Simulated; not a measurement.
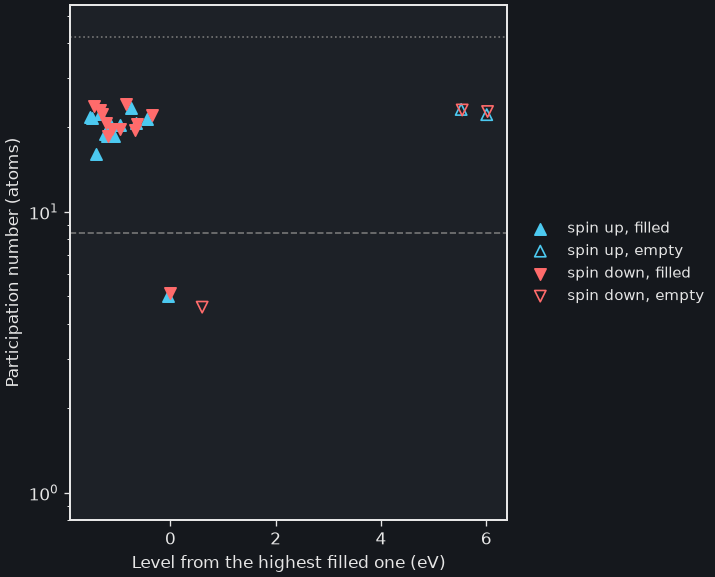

Levels near the gap of a 42-atom cell against the number of atoms over which each spreads (dotted: all atoms; dashed: a fifth of them). Host Si₃N₄ with C on a site of Si.

Calculation on Si₁₇CN₂₄ (defect cell), 42 atoms in the cell, cell charge +1 e.

Method: DFT, HSE06, PAW, plane waves, one k point, (0.25, 0.25, 0.25), 420 eV cutoff.

**Which of these levels are localised (under the dashed line)?**

3 of the 30 levels shown spread over less than a fifth of the cell: −0.04 eV (spin up, filled, over about 5 atoms, mostly N), 0.00 eV (spin down, filled, over about 5 atoms, mostly N) and 0.60 eV (spin down, empty, over about 5 atoms, mostly N).

**How far apart are the highest filled and the lowest empty level?**

The lowest empty level lies 0.60 eV above the highest filled one.

One k point in a finite cell, so levels carry errors of tenths of an eV.

Run time: the HSE06 single point behind this (42 atoms in its input) took 1.7 min on 7 threads (processor not recorded). The program was a development build.
